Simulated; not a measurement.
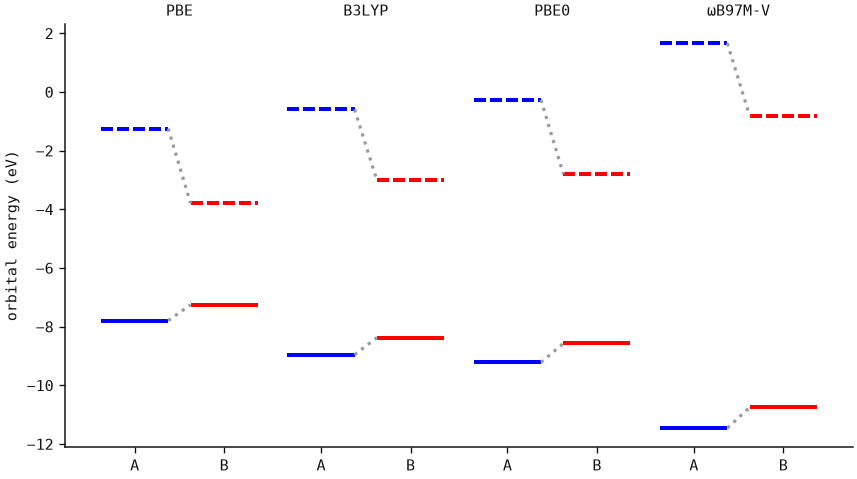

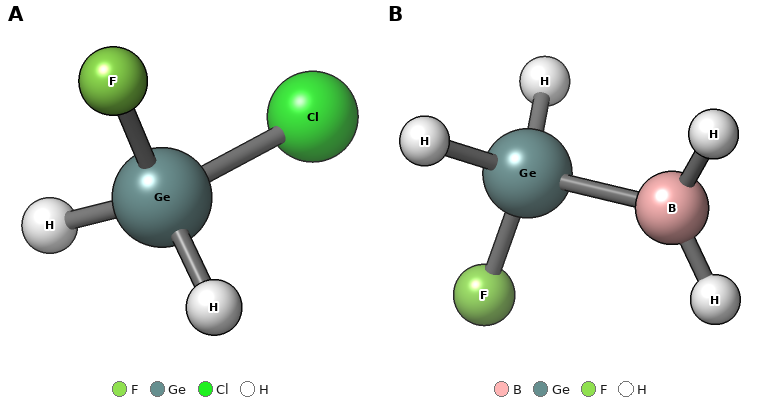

One change: A, GeH₂ClF (SMILES [F][GeH2][Cl]), becomes B, BGeH₄F (SMILES [BH2][GeH2][F]). Cl on Ge is replaced by BH₂. HOMO (solid) and LUMO (dashed) computed in def2-TZVPP at PBE0-D4/def2-TZVP geometries, both minima by their frequencies, gas phase. Empty levels above zero depend strongly on the basis.

### What does the change do to HOMO and LUMO?

PBE: the HOMO rises by 0.54 eV, the LUMO falls by 2.55 eV, and the separation goes from 6.55 to 3.45 eV. B3LYP: the HOMO rises by 0.58 eV, the LUMO falls by 2.42 eV, and the separation goes from 8.36 to 5.36 eV. PBE0: the HOMO rises by 0.64 eV, the LUMO falls by 2.53 eV, and the separation goes from 8.95 to 5.78 eV. ωB97M-V: the HOMO rises by 0.71 eV, the LUMO falls by 2.48 eV, and the separation goes from 13.12 to 9.93 eV.

### Do the functionals agree on the effect?

They agree on the direction for both levels; the HOMO shift lies between 0.54 and 0.71 eV and the LUMO shift between −2.55 and −2.42 eV, while the separations themselves differ by up to 6.6 eV between functionals.
